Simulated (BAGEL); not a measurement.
**HF/6-31G(d) (density fitting with qzvpp-jkfit, spherical functions) run of [B2PH6]− (SMILES BP[BH3-])**

Aim: the energy change on altering one bond length of [B2PH6]− at HF/6-31G* (density fitting with qzvpp-jkfit, spherical functions), from 2 runs. 

The results are computed with BAGEL 1.2.2.

## 1. The structure to begin with

[B2PH6]−: 9 atoms, total charge -1, spin state singlet. SMILES: `BP[BH3-]`. Geometry: relaxed at GFN2-xTB.

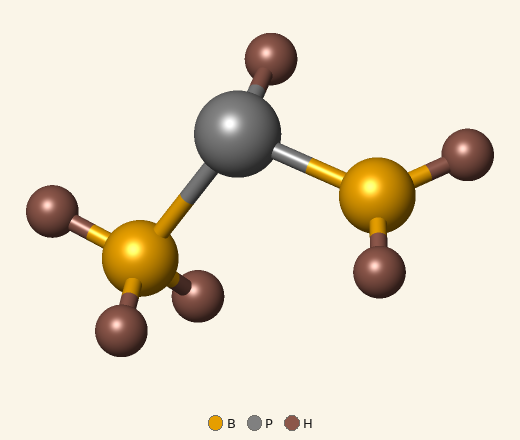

Viewed from a chosen angle; boron amber, phosphorus grey, hydrogen brown.

## 2. A single-point energy at HF/6-31G(d) (density fitting with qzvpp-jkfit, spherical functions)

The input, calc.json:

```json
{ "bagel" : [

{
  "title" : "molecule",
  "basis" : "6-31gs.json",
  "df_basis" : "qzvpp-jkfit",
  "angstrom" : true,
  "geometry" : [
    { "atom" : "B", "xyz" : [      -1.048220,       0.924770,      -0.958900 ] },
    { "atom" : "P", "xyz" : [       0.653540,       0.543180,      -0.478640 ] },
    { "atom" : "B", "xyz" : [       0.663670,      -1.090890,       0.712500 ] },
    { "atom" : "H", "xyz" : [      -1.647740,       0.145020,      -1.615970 ] },
    { "atom" : "H", "xyz" : [      -1.545140,       1.981940,      -0.763540 ] },
    { "atom" : "H", "xyz" : [       0.935590,       1.601400,       0.376270 ] },
    { "atom" : "H", "xyz" : [       1.796500,      -1.247810,       1.078930 ] },
    { "atom" : "H", "xyz" : [       0.277510,      -1.994640,       0.019460 ] },
    { "atom" : "H", "xyz" : [      -0.085710,      -0.862970,       1.629880 ] }
  ]
},

{
  "title" : "hf",
  "charge" : -1
},

{
  "title" : "print",
  "file" : "orbitals.molden",
  "orbitals" : true
}

]}
```

The basis set 6-31G* is read from a file made from the Basis Set Exchange's data (not shown).

The run is started by

```sh
$ BAGEL_NUM_THREADS=1 BAGEL calc.json > calc.out
```

The log of the run:

```text
* using 1 threads per process

  ===============================================================
  ===============================================================

  *** Geometry ***

  { "atom" : "B", "xyz" : [     -1.980849,      1.747562,     -1.812058 ] },
  { "atom" : "P", "xyz" : [      1.235012,      1.026461,     -0.904499 ] },
  { "atom" : "B", "xyz" : [      1.254155,     -2.061483,      1.346430 ] },
  { "atom" : "H", "xyz" : [     -3.113777,      0.274048,     -3.053741 ] },
  { "atom" : "H", "xyz" : [     -2.919891,      3.745324,     -1.442881 ] },
  { "atom" : "H", "xyz" : [      1.768009,      3.026207,      0.711047 ] },
  { "atom" : "H", "xyz" : [      3.394893,     -2.358019,      2.038882 ] },
  { "atom" : "H", "xyz" : [      0.524418,     -3.769323,      0.036774 ] },
  { "atom" : "H", "xyz" : [     -0.161968,     -1.630777,      3.080027 ] },

  Number of auxiliary basis functions:      386

  Since a DF basis is specified, we compute 2- and 3-index integrals:
    o Being stored without compression. Storage requirement is 0.010 GB

  Number of basis functions:       58
  Number of electrons      :       31

    * METHOD: MOLECULE                             0.84

  *** RHF ***

  === Nuclear Repulsion ===
    86.0354946302

      * DIIS with orbital gradients will be used.

  === RHF iteration (6-31gs.json) ===
      0       -393.46787514          0.01503135           0.13
      1       -393.54810213          0.00473946           0.11
      2       -393.55637487          0.00140931           0.10
      3       -393.55734198          0.00025927           0.07
      4       -393.55739532          0.00011166           0.06
      5       -393.55740766          0.00004292           0.09
      6       -393.55740977          0.00001304           0.09
      7       -393.55740995          0.00000381           0.11
      8       -393.55740997          0.00000121           0.08
      9       -393.55740997          0.00000048           0.16
     10       -393.55740997          0.00000019           0.10
     11       -393.55740997          0.00000008           0.07
     12       -393.55740997          0.00000003           0.11
     13       -393.55740997          0.00000001           0.08
     14       -393.55740997          0.00000001           0.10
    * SCF iteration converged.

    * Permanent dipole moment:
           (    0.349555,    -1.078393,     0.578042) a.u.

    * METHOD: HF                                   2.12

    * METHOD: PRINT                                0.02

  ===============================================================
```

It took 4.2 s on 1 thread of Intel Xeon at 2.50GHz (Skylake/Cascade Lake), shared host.

## 3. The distorted shape, same level

The input, input.json:

```json
{ "bagel" : [

{
  "title" : "molecule",
  "basis" : "6-31gs.json",
  "df_basis" : "qzvpp-jkfit",
  "angstrom" : true,
  "geometry" : [
    { "atom" : "B", "xyz" : [      -1.614660,       1.003233,      -1.142123 ] },
    { "atom" : "P", "xyz" : [       0.087100,       0.621643,      -0.661863 ] },
    { "atom" : "B", "xyz" : [       0.097230,      -1.012427,       0.529277 ] },
    { "atom" : "H", "xyz" : [      -2.214180,       0.223483,      -1.799193 ] },
    { "atom" : "H", "xyz" : [      -2.111580,       2.060403,      -0.946763 ] },
    { "atom" : "H", "xyz" : [       0.369150,       1.679863,       0.193047 ] },
    { "atom" : "H", "xyz" : [       1.796500,      -1.247810,       1.078930 ] },
    { "atom" : "H", "xyz" : [      -0.288930,      -1.916177,      -0.163763 ] },
    { "atom" : "H", "xyz" : [      -0.652150,      -0.784507,       1.446657 ] }
  ]
},

{ "title" : "hf", "charge" : -1 },

{ "title" : "print", "file" : "orbitals.molden", "orbitals" : true }

]}
```

The basis set 6-31G* is read from a file made from the Basis Set Exchange's data (not shown).

The run is started by

```sh
$ BAGEL_NUM_THREADS=1 BAGEL input.json > input.out
```

The log of the run:

```text
* using 1 threads per process

  ===============================================================
  ===============================================================

  *** Geometry ***

  { "atom" : "B", "xyz" : [     -3.051265,      1.895836,     -2.158300 ] },
  { "atom" : "P", "xyz" : [      0.164595,      1.174735,     -1.250740 ] },
  { "atom" : "B", "xyz" : [      0.183738,     -1.913210,      1.000189 ] },
  { "atom" : "H", "xyz" : [     -4.184194,      0.422322,     -3.399982 ] },
  { "atom" : "H", "xyz" : [     -3.990308,      3.893597,     -1.789123 ] },
  { "atom" : "H", "xyz" : [      0.697592,      3.174481,      0.364806 ] },
  { "atom" : "H", "xyz" : [      3.394893,     -2.358019,      2.038882 ] },
  { "atom" : "H", "xyz" : [     -0.545999,     -3.621050,     -0.309467 ] },
  { "atom" : "H", "xyz" : [     -1.232385,     -1.482503,      2.733786 ] },

  Number of auxiliary basis functions:      386

  Since a DF basis is specified, we compute 2- and 3-index integrals:
    o Being stored without compression. Storage requirement is 0.010 GB

  Number of basis functions:       58
  Number of electrons      :       31

    * METHOD: MOLECULE                             1.78

  *** RHF ***

  === Nuclear Repulsion ===
    84.6488005344

      * DIIS with orbital gradients will be used.

  === RHF iteration (6-31gs.json) ===
      0       -393.41965827          0.01434231           0.11
      1       -393.49413486          0.00467208           0.22
      2       -393.50241994          0.00154363           0.09
      3       -393.50357792          0.00029414           0.26
      4       -393.50364830          0.00013091           0.20
      5       -393.50366609          0.00004648           0.22
      6       -393.50366847          0.00001294           0.16
      7       -393.50366864          0.00000360           0.16
      8       -393.50366865          0.00000121           0.11
      9       -393.50366865          0.00000046           0.17
     10       -393.50366865          0.00000018           0.16
     11       -393.50366865          0.00000009           0.25
     12       -393.50366865          0.00000004           0.07
     13       -393.50366865          0.00000001           0.21
     14       -393.50366865          0.00000001           0.12
    * SCF iteration converged.

    * Permanent dipole moment:
           (    1.105468,    -1.338346,     0.918478) a.u.

    * METHOD: HF                                   3.41

    * METHOD: PRINT                                0.01

  ===============================================================
```

Wall time 7 s (1 thread of Intel Xeon at 2.50GHz (Skylake/Cascade Lake), shared host).

## 4. What came out

At HF/6-31G* (density fitting with qzvpp-jkfit, spherical functions):

```
                                                              quantity          value
                                             first shape: total energy  -393.55741 Eh
                                              first shape: HOMO energy       -3.42 eV
                                              first shape: LUMO energy        7.38 eV
    first shape: HOMO–LUMO gap (to an unbound level, set by the basis)       10.80 eV
                                         distorted shape: total energy  -393.50367 Eh
                                          distorted shape: HOMO energy       -3.70 eV
                                          distorted shape: LUMO energy        6.96 eV
distorted shape: HOMO–LUMO gap (to an unbound level, set by the basis)       10.66 eV
     energy change with the B3–H7 bond stretched from 1.201 to 1.801 Å       1.462 eV
```

**Reading.** With the B3–H7 bond stretched from 1.201 to 1.801 Å the energy rises by 1.46 eV (34 kcal/mol). The first shape isn't relaxed at this level, so the change isn't measured from a minimum.
